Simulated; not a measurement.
# Te: one candidate structure, part 3 of 3

Aim: relax Te from this start, black phosphorus type (Cmce, No. 64), and see where it ends.

DFT r2SCAN, scalar-relativistic, plane waves, PAW.

## Step 4: Relaxing cell and atoms

File input.yaml:

```yaml
crystal:
  lattice:
    - [0.0, 2.3012595244, 6.288080687]
    - [2.2125096106, 0.0, 6.288080687]
    - [2.2125096106, 2.3012595244, 0.0]
  atoms:
    - { symbol: Te, position: [0.8809014378, 0.8809014378, 0.1190985622] }
    - { symbol: Te, position: [0.1190985622, 0.1190985622, 0.8809014378] }
basis:
  ecutwfc: 500
kpoints:
  mp_grid: { grid: [18, 18, 18] }
hamiltonian:
  xc: r2scan
scf:
  occupations: { method: gaussian, width: 0.1 }
output:
  forces: true
  stress: true
  eigenvalues: true
relax:
  adjacent_minimum: "off"
  f_tol: 0.01
  max_steps: 80
  cell: { stress_tol: 0.05 }
```

What it wrote:

```text
Warning: RAYON_NUM_THREADS=1 ignored (pool sized by the plan → 1); use --threads N
basis.fft_grid_basis auto: the FFT boxes are laid along the combinations [[1, -1, 0], [0, 1, 0], [0, 0, 1]] of the cell's own vectors, 3.192, 6.666 and 3.192 Å long. The dense box has 24×50×24 points. Along the cell's own vectors, as sized, it would have 50×50×24, 2.08 times as many. basis.fft_grid_basis: typed keeps the cell's own vectors: state it where this run's energies or levels are differenced outside the engine with another run's, or held beside a run that keeps those vectors.
Engine: dft, x86_64-unknown-linux-gnu
Pseudopotentials: kind: paw
Pseudopotential: Te, paw, valence charge 16, recommended cutoff 500 eV (meta_gga), Te.paw
Functional definition: r2SCAN
  parameter k0 = 0.174
  parameter k1 = 0.065
  parameter a1 = 4.9479
  exchange = r2scan_x(k0 = k0, k1 = k1, a1 = a1)
  correlation = r2scan_c
Crystal: 2 atoms, lattice volume = 64.032 Å³
Basis set: ecut = 500 eV, 1635 PW (Γ), FFT grids on a1−a2, a2, a3, exchange–correlation on 96×200×96 points (64 copies of the dense FFT grid, shifted against one another)
Bands: 20, of which v1, the nominal top of the filled ones, is band 16 counted from 1 (15 counted from 0)
Symmetry: 8 space group operations
Space group: Fmmm (ITA 69), of the structure as read, at distance tolerance 4.0e-5 Å
k-points: 865 of 5832
Non-local potential: Te, projectors of the file, l = 0: 2, l = 1: 2, l = 2: 2, l = 3: 2
PAW form: soft (Blöchl's): semilocal exchange-correlation on the pseudo side does not see the compensation charge
PAW frozen core: Te, regenerated for the run's functional (the file was generated under x = pbe(κ = 0.804, μ = 0.2195149727645171), c = pbe(β = 0.06672455060314922))
PAW one-centre angular grid: Te, 590 points (default); XC on 160 Gauss nodes
Initial density: superposition of atomic densities (neutral atoms: chi_scale 0, normalization atom), corrected by the library's trained network
Initial wavefunctions: pseudopotential atomic-orbital guess
Functional: x = r2scan, c = r2scan; τ floored in thin density (d = 2e-4 eV/Å³)
SCF iter   1: F=—  HF=-13989.284611 eV  |F-HF|=—  |Δ(HF+E_count)|=         —  Δρ=3.12e-3  dr2=6.32e-3  dr2_τ=6.13e-4  ethr=1.77e-3  ⟨swp⟩=6.1  Hψ=87828  notcnv=0
preconditioner: auto → Kerker (q_TF=auto, 2.430 Å⁻¹)  [metal: Δε(μ)=0.002 eV  Ē_g=9.873 eV  σ=0.100 eV  W_gap=0.01  n_scr=12 (ndim 8)  ℏωp=16.1 eV  f_vac=0.006  D(μ)=1.83/eV (n_scr^D=12)]
SCF iter   2: F=—  HF=-13989.292770 eV  |F-HF|=—  |Δ(HF+E_count)|=   8.16e-3  Δρ=2.00e-3  dr2=2.65e-3  dr2_τ=3.23e-5  ethr=1.97e-5  ⟨swp⟩=2.0  Hψ=32212  notcnv=0  defer=148
SCF iter   3: F=—  HF=-13989.293570 eV  |F-HF|=—  |Δ(HF+E_count)|=   8.00e-4  Δρ=4.60e-4  dr2=1.63e-4  dr2_τ=9.21e-6  ethr=8.28e-6  ⟨swp⟩=2.0  Hψ=30952  notcnv=0  defer=148
SCF iter   4: F=—  HF=-13989.293509 eV  |F-HF|=—  |Δ(HF+E_count)|=   6.08e-5  Δρ=2.16e-4  dr2=4.56e-5  dr2_τ=4.67e-7  ethr=5.08e-7  ⟨swp⟩=2.0  Hψ=31007  notcnv=0  defer=148
SCF iter   5: F=—  HF=-13989.293524 eV  |F-HF|=—  |Δ(HF+E_count)|=   1.46e-5  Δρ=7.63e-5  dr2=3.56e-6  dr2_τ=1.15e-7  ethr=1.43e-7  ⟨swp⟩=2.0  Hψ=31038  notcnv=0  defer=148
SCF iter   6: F=-13989.293524 eV  HF=-13989.293524 eV  |F-HF|=1.38e-8  |Δ(HF+E_count)|=   8.92e-7  Δρ=1.11e-5  dr2=9.92e-8  dr2_τ=1.59e-9  ethr=3.13e-10  ⟨swp⟩=6.1  Hψ=93897  notcnv=0
SCF 1 converged in 6 iterations: F = -13989.293524 eV  dr2 = 9.92e-8
relax step   1: F+E_penalty+E_count = -13989.29352445 eV  Δ(F+E_penalty+E_count) = +0.000e0 eV  max|allowed force component| = 2.632e-2 eV/Å  Δτ_max = 0.0000 Å  P = -0.086 GPa  Ω = 64.032 Å³  (6 SCF iters, dr2 threshold 1.00e-7 eV, accepted)
Crystal: 2 atoms, lattice volume = 63.890 Å³
Basis set: ecut = 500 eV, 1631 PW (Γ), FFT grids on a1−a2, a2, a3, exchange–correlation on 96×200×96 points (64 copies of the dense FFT grid, shifted against one another)
Initial density: handed on by an earlier stage of this run
Initial wavefunctions: those handed on with the density
iter 1 solved again at ethr=2.89e-7 eV; its pass at ethr=3.10e-3 eV (dr2=9.26e-5 eV) is discarded
SCF iter   1: F=—  HF=-13989.293733 eV  |F-HF|=—  |Δ(HF+E_count)|=         —  Δρ=2.60e-4  dr2=5.91e-5  dr2_τ=1.81e-4  ethr=2.89e-7  ⟨swp⟩=2.1  Hψ=98807  notcnv=0
preconditioner: auto → Kerker (q_TF=auto, 2.431 Å⁻¹)  [metal: Δε(μ)=0.002 eV  Ē_g=9.880 eV  σ=0.100 eV  W_gap=0.01  n_scr=12 (ndim 8)  ℏωp=16.1 eV  f_vac=0.005  D(μ)=1.81/eV (n_scr^D=12)]
SCF iter   2: F=—  HF=-13989.293959 eV  |F-HF|=—  |Δ(HF+E_count)|=   2.26e-4  Δρ=1.90e-4  dr2=3.40e-5  dr2_τ=1.37e-7  ethr=1.85e-7  ⟨swp⟩=2.0  Hψ=22551  notcnv=0
SCF iter   3: F=—  HF=-13989.293953 eV  |F-HF|=—  |Δ(HF+E_count)|=   5.88e-6  Δρ=4.33e-5  dr2=3.37e-6  dr2_τ=8.14e-8  ethr=1.06e-7  ⟨swp⟩=2.0  Hψ=21576  notcnv=0
SCF iter   4: F=—  HF=-13989.293953 eV  |F-HF|=—  |Δ(HF+E_count)|=   9.96e-8  Δρ=3.33e-5  dr2=9.74e-7  dr2_τ=9.03e-9  ethr=1.05e-8  ⟨swp⟩=2.5  Hψ=28228  notcnv=0
SCF iter   5: F=-13989.293953 eV  HF=-13989.293953 eV  |F-HF|=3.51e-8  |Δ(HF+E_count)|=   3.40e-7  Δρ=9.72e-6  dr2=1.37e-7  dr2_τ=1.93e-9  ethr=6.25e-10  ⟨swp⟩=4.2  Hψ=77749  notcnv=0
SCF 2 converged in 5 iterations: F = -13989.293953 eV  dr2 = 1.37e-7
relax step   2: F+E_penalty+E_count = -13989.29395283 eV  Δ(F+E_penalty+E_count) = -4.284e-4 eV  max|allowed force component| = 1.815e-2 eV/Å  Δτ_max = 0.0027 Å  P = +0.081 GPa  Ω = 63.890 Å³  energy of the carried Pulay correction = +1.617e-5 eV  (5 SCF iters, dr2 threshold 2.00e-7 eV, accepted)
Crystal: 2 atoms, lattice volume = 62.643 Å³
Basis set: ecut = 500 eV, 1573 PW (Γ), FFT grids on a1−a2, a2, a3, exchange–correlation on 96×200×96 points (64 copies of the dense FFT grid, shifted against one another)
iter 1 solved again at ethr=3.87e-5 eV; its pass at ethr=3.10e-3 eV (dr2=1.24e-2 eV) is discarded
SCF iter   1: F=—  HF=-13989.224085 eV  |F-HF|=—  |Δ(HF+E_count)|=         —  Δρ=4.00e-3  dr2=1.15e-2  dr2_τ=5.87e-2  ethr=3.87e-5  ⟨swp⟩=2.0  Hψ=110169  notcnv=0
preconditioner: auto → Kerker (q_TF=auto, 2.439 Å⁻¹)  [metal: Δε(μ)=0.002 eV  Ē_g=10.044 eV  σ=0.100 eV  W_gap=0.01  n_scr=12 (ndim 8)  ℏωp=16.3 eV  f_vac=0.002  D(μ)=1.33/eV (n_scr^D=2)]
SCF iter   2: F=—  HF=-13989.263102 eV  |F-HF|=—  |Δ(HF+E_count)|=   3.90e-2  Δρ=2.96e-3  dr2=6.90e-3  dr2_τ=3.82e-5  ethr=3.58e-5  ⟨swp⟩=2.0  Hψ=25951  notcnv=0
SCF iter   3: F=—  HF=-13989.262850 eV  |F-HF|=—  |Δ(HF+E_count)|=   2.52e-4  Δρ=6.98e-4  dr2=9.30e-4  dr2_τ=2.16e-5  ethr=2.16e-5  ⟨swp⟩=2.1  Hψ=21268  notcnv=0
SCF iter   4: F=—  HF=-13989.262804 eV  |F-HF|=—  |Δ(HF+E_count)|=   4.57e-5  Δρ=5.15e-4  dr2=2.40e-4  dr2_τ=1.94e-6  ethr=2.90e-6  ⟨swp⟩=2.2  Hψ=21657  notcnv=0
SCF iter   5: F=—  HF=-13989.262868 eV  |F-HF|=—  |Δ(HF+E_count)|=   6.38e-5  Δρ=1.34e-4  dr2=2.29e-5  dr2_τ=2.75e-7  ethr=7.50e-7  ⟨swp⟩=2.5  Hψ=26765  notcnv=0
SCF iter   6: F=—  HF=-13989.262871 eV  |F-HF|=—  |Δ(HF+E_count)|=   2.36e-6  Δρ=4.91e-5  dr2=2.17e-6  dr2_τ=1.91e-8  ethr=7.16e-8  ⟨swp⟩=2.0  Hψ=21136  notcnv=0
SCF iter   7: F=—  HF=-13989.262871 eV  |F-HF|=—  |Δ(HF+E_count)|=   1.01e-8  Δρ=1.23e-5  dr2=1.72e-7  dr2_τ=1.86e-9  ethr=6.78e-9  ⟨swp⟩=3.0  Hψ=32641  notcnv=0
SCF iter   8: F=-13989.262871 eV  HF=-13989.262871 eV  |F-HF|=6.28e-9  |Δ(HF+E_count)|=   5.13e-8  Δρ=3.97e-6  dr2=8.17e-9  dr2_τ=2.58e-10  ethr=4.80e-10  ⟨swp⟩=6.1  Hψ=73414  notcnv=0
SCF 3 converged in 8 iterations: F = -13989.262871 eV  dr2 = 8.17e-9
relax step   3: F+E_penalty+E_count = -13989.26287059 eV  Δ(F+E_penalty+E_count) = +3.108e-2 eV  max|allowed force component| = 5.981e-1 eV/Å  Δτ_max = 0.0490 Å  P = +2.996 GPa  Ω = 62.643 Å³  energy of the carried Pulay correction = +1.598e-4 eV  (8 SCF iters, dr2 threshold 1.53e-7 eV, rejected (line search))
[... from here on, the SCF cycles and remarks between the steps are left out ...]
relax step   4: F+E_penalty+E_count = -13989.29690817 eV  Δ(F+E_penalty+E_count) = -2.955e-3 eV  max|allowed force component| = 6.331e-2 eV/Å  Δτ_max = 0.0046 Å  P = -0.028 GPa  Ω = 64.166 Å³  energy of the carried Pulay correction = -1.521e-5 eV  (11 SCF iters, accepted)
relax step   5: F+E_penalty+E_count = -13989.30060068 eV  Δ(F+E_penalty+E_count) = -3.693e-3 eV  max|allowed force component| = 3.819e-2 eV/Å  Δτ_max = 0.0075 Å  P = +0.200 GPa  Ω = 64.147 Å³  energy of the carried Pulay correction = -1.303e-5 eV  (6 SCF iters, dr2 threshold 2.00e-7 eV, accepted)
relax step   6: F+E_penalty+E_count = -13989.27963948 eV  Δ(F+E_penalty+E_count) = +2.096e-2 eV  max|allowed force component| = 4.166e-1 eV/Å  Δτ_max = 0.0327 Å  P = +1.631 GPa  Ω = 64.404 Å³  energy of the carried Pulay correction = -4.213e-5 eV  (7 SCF iters, dr2 threshold 2.00e-7 eV, rejected (line search))
relax step   7: F+E_penalty+E_count = -13989.30116855 eV  Δ(F+E_penalty+E_count) = -5.679e-4 eV  max|allowed force component| = 6.022e-2 eV/Å  Δτ_max = 0.0103 Å  P = -0.037 GPa  Ω = 65.118 Å³  energy of the carried Pulay correction = -1.225e-4 eV  (11 SCF iters, accepted)
relax step   8: F+E_penalty+E_count = -13989.30246662 eV  Δ(F+E_penalty+E_count) = -1.298e-3 eV  max|allowed force component| = 2.959e-2 eV/Å  Δτ_max = 0.0060 Å  P = +0.020 GPa  Ω = 64.765 Å³  energy of the carried Pulay correction = -8.289e-5 eV  (5 SCF iters, dr2 threshold 2.00e-7 eV, accepted)
relax step   9: F+E_penalty+E_count = -13989.30304073 eV  Δ(F+E_penalty+E_count) = -5.741e-4 eV  max|allowed force component| = 3.904e-3 eV/Å  Δτ_max = 0.0000 Å  P = +0.119 GPa  Ω = 64.492 Å³  energy of the carried Pulay correction = -5.211e-5 eV  (6 SCF iters, dr2 threshold 2.00e-7 eV, accepted)
relax step  10: F+E_penalty+E_count = -13989.30335414 eV  Δ(F+E_penalty+E_count) = -3.134e-4 eV  max|allowed force component| = 4.247e-3 eV/Å  Δτ_max = 0.0012 Å  P = +0.004 GPa  Ω = 64.700 Å³  energy of the carried Pulay correction = -7.554e-5 eV  (5 SCF iters, dr2 threshold 1.34e-7 eV, accepted)
relax step  11: F+E_penalty+E_count = -13989.30345384 eV  Δ(F+E_penalty+E_count) = -9.970e-5 eV  max|allowed force component| = 1.726e-3 eV/Å  Δτ_max = 0.0006 Å  P = +0.006 GPa  Ω = 64.703 Å³  energy of the carried Pulay correction = -7.587e-5 eV  (5 SCF iters, dr2 threshold 1.79e-8 eV, accepted)
relax step  12: F+E_penalty+E_count = -13989.30347285 eV  Δ(F+E_penalty+E_count) = -1.901e-5 eV  max|allowed force component| = 2.394e-3 eV/Å  Δτ_max = 0.0009 Å  P = +0.019 GPa  Ω = 64.720 Å³  energy of the carried Pulay correction = -7.784e-5 eV  (8 SCF iters, accepted)
relax step  13: F+E_penalty+E_count = -13989.30347777 eV  Δ(F+E_penalty+E_count) = -4.914e-6 eV  max|allowed force component| = 2.613e-3 eV/Å  Δτ_max = 0.0001 Å  P = -0.023 GPa  Ω = 64.781 Å³  energy of the carried Pulay correction = -8.467e-5 eV  (8 SCF iters, accepted)
Basis set: ecut = 500 eV, 1639 PW (Γ), FFT grids on a1−a2, a2, a3, exchange–correlation on 96×192×96 points (64 copies of the dense FFT grid, shifted against one another)
Initial wavefunctions: pseudopotential atomic-orbital guess (no wavefunctions were taken with the density)
iter 1 solved again at ethr=3.33e-7 eV; its pass at ethr=3.10e-3 eV (dr2=1.06e-4 eV) is discarded
SCF iter   1: F=—  HF=-13989.303639 eV  |F-HF|=—  |Δ(HF+E_count)|=         —  Δρ=5.38e-5  dr2=9.53e-8  dr2_τ=5.71e-7  ethr=3.33e-7  ⟨swp⟩=2.7  Hψ=129630  notcnv=0
eigensolver tolerance schedule: the retry pair's looser diagonalisation over-reported the residual by 1114.97 of it (diagonalisation noise at 0.14 of the residual, at the tolerance the schedule requests for it); recorded, not acted on — ethr = c·dr2/N_el stays at c = 1.0e-1
preconditioner: auto → Kerker (q_TF=auto, 2.426 Å⁻¹)  [metal: Δε(μ)=0.001 eV  Ē_g=9.844 eV  σ=0.100 eV  W_gap=0.00  n_scr=12 (ndim 8)  ℏωp=16.0 eV  f_vac=0.006  D(μ)=1.27/eV (n_scr^D=2)]
SCF iter   2: F=—  HF=-13989.303652 eV  |F-HF|=—  |Δ(HF+E_count)|=   1.27e-5  Δρ=2.76e-5  dr2=2.62e-8  dr2_τ=9.01e-8  ethr=2.98e-10  ⟨swp⟩=2.7  Hψ=33013  notcnv=0
SCF iter   3: F=—  HF=-13989.303655 eV  |F-HF|=—  |Δ(HF+E_count)|=   3.58e-6  Δρ=2.52e-6  dr2=7.59e-10  dr2_τ=5.12e-10  ethr=8.17e-11  ⟨swp⟩=2.7  Hψ=29472  notcnv=0
SCF iter   4: F=—  HF=-13989.303655 eV  |F-HF|=—  |Δ(HF+E_count)|=   1.53e-8  Δρ=5.76e-7  dr2=9.56e-11  dr2_τ=3.58e-11  ethr=2.37e-12  ⟨swp⟩=2.2  Hψ=26120  notcnv=0
SCF iter   5: F=-13989.303655 eV  HF=-13989.303655 eV  |F-HF|=1.46e-11  |Δ(HF+E_count)|=   1.21e-9  Δρ=9.09e-8  dr2=8.16e-12  dr2_τ=4.49e-13  ethr=1.00e-12  ⟨swp⟩=6.8  Hψ=75904  notcnv=0
SCF 14 converged in 5 iterations: F = -13989.303655 eV  dr2 = 8.16e-12
relax step  14: F+E_penalty+E_count = -13989.30365513 eV  Δ(F+E_penalty+E_count) = -1.774e-4 eV  max|allowed force component| = 2.545e-3 eV/Å  Δτ_max = 0.0000 Å  P = -0.021 GPa  Ω = 64.781 Å³  stress off target by 3.89e-2 GPa  SCF on the basis re-selected at this cell (its energy is not comparable with the rows above)  (5 SCF iters)
basis re-selected at this cell: Δ(F+E_penalty+E_count) = -1.774e-4 eV, ΔP = +0.002 GPa vs the last step (what re-selecting the basis moved, of the pressure what is left beyond the Pulay correction that the steps carried, after the strain that the cell walked since its last selection, with what the two solves' SCF thresholds leave and, on support functions, any second-order correction that the steps lacked; it is no measure of the basis error at this ecutwfc). The dense FFT grid was sized anew with the basis: this SCF ran on 24×48×24 points, the steps before it on 24×50×24, so part of this shift can come from that change (see relax.cell in the input reference). This SCF's stress stands 3.89e-2 GPa from its target on what of the cell is left free (relax.cell.stress_tol is 5.00e-2 GPa) and its largest allowed force component is 2.55e-3 eV/Å (relax.f_tol is 1.00e-2 eV/Å): within both
SCF converged after 5 iterations
Free energy (F): -13989.303655 eV
Harris-Foulkes:  -13989.303655 eV  (|F-HF|=1.46e-11)
Internal energy: -13989.297298 eV  (E = F + TS)
E sigma→0 (E₀):  -13989.300476 eV
Entropy (-TS):   -0.006357 eV (-3.179 meV/atom)
Fermi energy:    9.536414 eV
--- Per-component energies (eV) ---
  E_band       = -536.956095
  E_kinetic    = 359.070555
  E_local      = -2406.269584  (includes V_loc(G=0)·N_el)
  E_nonlocal   = -621.260055
  E_hartree    = 1560.814717
  E_xc         = -229.408932
  E_vxc        = -222.284328  (∫ρ·V_xc dr)
  E_paw        = -9372.135529  (= ΣΔE_a)
  E_vpaw       = -781.553038  (= ΣTr[D̂ρ^β])
  E_aug_tail   = -0.000079  (compensation charges beyond the density's cutoff)
  E_vtau       = 13.711053  (kinetic-family band-sum trace: ∫τ·v_τ [+ j·A + Jᵃ·Aᵃ] dr)
  E_ewald      = -3280.678102
  E_core_change = 0.569711  (= ΣΔE_core)
  E_smearing   = -0.006357  (= −TS)
  E_closure    = 0.000000  (closes the sum)
  Σ components = -13989.303655   (vs F -13989.303655, Δ=0.00e0)
--- Forces (eV/Å), atoms counted from 1 ---
  atom   1  Te     0.00000000     0.00000000     0.00254506
  atom   2  Te     0.00000000     0.00000000    -0.00254506
  max |Σ_I F_I| component: 0.00e0 eV/Å
--- Stress (GPa, compression-positive) ---
       -0.007825       0.000000       0.000000
        0.000000      -0.016105       0.000000
        0.000000       0.000000      -0.038875
  P = ⅓ Tr σ = -0.0209 GPa (-0.209 kbar)
--- Band table (eV; the first three rows and the last of 865) ---
  k-point 0: bands = ["-29.0280", "-28.9446", "-28.9428", "-28.9212", "-28.9162", "-28.9153", "-28.9144", "-28.9124", "-28.8637", "-28.8606", "-4.9307", "-2.5652", "3.1673", "10.5124", "10.5497", "11.1897", "11.2660", "11.3102", "16.0453", "16.1128"]
  k-point 1: bands = ["-29.0275", "-28.9449", "-28.9430", "-28.9208", "-28.9163", "-28.9146", "-28.9141", "-28.9111", "-28.8641", "-28.8610", "-4.8923", "-2.5371", "3.2157", "10.1209", "10.5552", "10.7653", "11.3188", "11.3372", "16.1017", "16.4894"]
  k-point 2: bands = ["-29.0263", "-28.9460", "-28.9433", "-28.9201", "-28.9171", "-28.9147", "-28.9105", "-28.9070", "-28.8652", "-28.8622", "-4.7786", "-2.4540", "3.3588", "9.1648", "9.8851", "10.6247", "11.2962", "11.4510", "16.1643", "17.1275"]
  k-point 864: bands = ["-29.0271", "-28.9468", "-28.9451", "-28.9220", "-28.9159", "-28.9139", "-28.9121", "-28.9118", "-28.8633", "-28.8610", "-4.5179", "-3.4264", "5.5551", "7.5233", "10.0614", "10.1039", "11.9726", "12.0094", "15.4734", "15.5412"]
--- Relaxed structure (13 steps of the walk, 11 accepted, 1 SCFs on fresh bases) ---
  F+E_penalty+E_count = -13989.30365513 eV   max|allowed force component| = 2.545e-3 eV/Å   (the final SCF, on the basis selected at the relaxed cell)
  cell:  # Å, volume = 64.7809 Å³
    - [0.0, 2.3139628946786397, 6.098756392214642]
    - [2.295193373916231, 0.0, 6.098756392214642]
    - [2.295193373916231, 2.3139628946786397, 0.0]
  atoms:
    - { symbol: Te, position: [0.8824418124549339, 0.8824418124549339, 0.11755818754506597] }
    - { symbol: Te, position: [0.11755818754506614, 0.11755818754506614, 0.8824418124549338] }
```

Run time: 33 min. Hardware: 1 thread of an x86-64 CPU, shared host; peak memory 1.5 GiB.

Relaxation path:

| step | energy from step 1 (eV/cell) | largest force component (eV/Å) | pressure (GPa) | volume (Å³) |
| --- | --- | --- | --- | --- |
| 1 | 0.0000 | 0.0263 | -0.09 | 64.03 |
| 2 | -0.0004 | 0.0181 | 0.08 | 63.89 |
| 3 | 0.0307 | 0.5981 | 3.00 | 62.64 |
| 4 | -0.0034 | 0.0633 | -0.03 | 64.17 |
| 5 | -0.0071 | 0.0382 | 0.20 | 64.15 |
| 6 | 0.0139 | 0.4166 | 1.63 | 64.40 |
| 7 | -0.0076 | 0.0602 | -0.04 | 65.12 |
| 8 | -0.0089 | 0.0296 | 0.02 | 64.77 |
| 9 | -0.0095 | 0.0039 | 0.12 | 64.49 |
| 10 | -0.0098 | 0.0042 | 0.00 | 64.70 |
| 11 | -0.0099 | 0.0017 | 0.01 | 64.70 |
| 12 | -0.0099 | 0.0024 | 0.02 | 64.72 |
| 13 | -0.0100 | 0.0026 | -0.02 | 64.78 |
| 14 | -0.0101 | 0.0025 | -0.02 | 64.78 |

Step 1 is the start. Step 14 repeats the geometry before it on a plane-wave basis chosen anew for that cell, so its energy need not be comparable with the rows above. The walk judges its steps with a correction for the finite basis (Pulay term) that this column leaves out, so accepted steps can climb here and lower ones be refused.

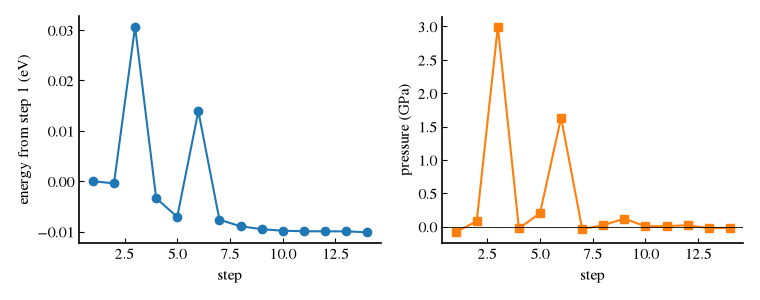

Energy and pressure along the relaxation.

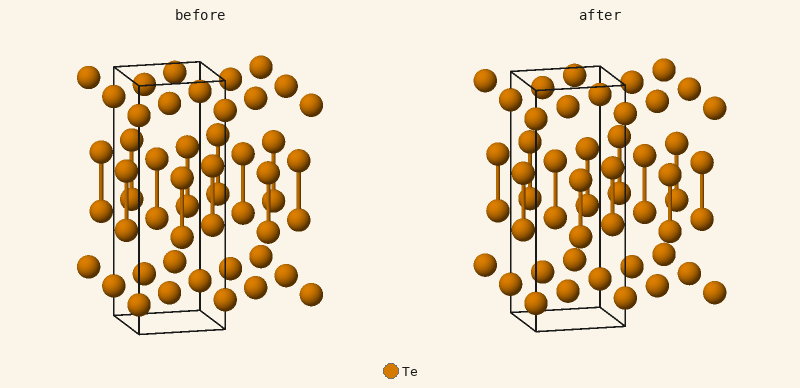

Before and after, at one scale.

Lengths and angles in the start's conventional setting:

|  | before | after | change |
| --- | --- | --- | --- |
| a (Å) | 4.425 | 4.590 | +3.7 % |
| b (Å) | 4.603 | 4.628 | +0.6 % |
| c (Å) | 12.576 | 12.198 | -3.0 % |
| volume (Å³/atom) | 32.02 | 32.39 | +1.2 % |
| shortest distance (Å) | 2.996 | 2.868 | -4.3 % |
| space group (0.01 Å) | Fmmm | Fmmm | same |

The run keeps the 8 symmetry operations of the start, so it could not have lowered the symmetry.

## Step 5: Results

What follows sums up all 3 parts. Changes of volume or cell count from the first structure of part 1.

| quantity | value |
| --- | --- |
| cell (conventional) | a = 4.590 Å, b = 4.628 Å, c = 12.198 Å, α = 90.00°, β = 90.00°, γ = 90.00° |
| space group | Fmmm (No. 69) |
| volume | 32.39 Å³/atom |
| gap on the mesh | none (metal) |

The structure ended in another space group than at the start: Cmce to Fmmm. The runs treat Te without spin-orbit coupling.
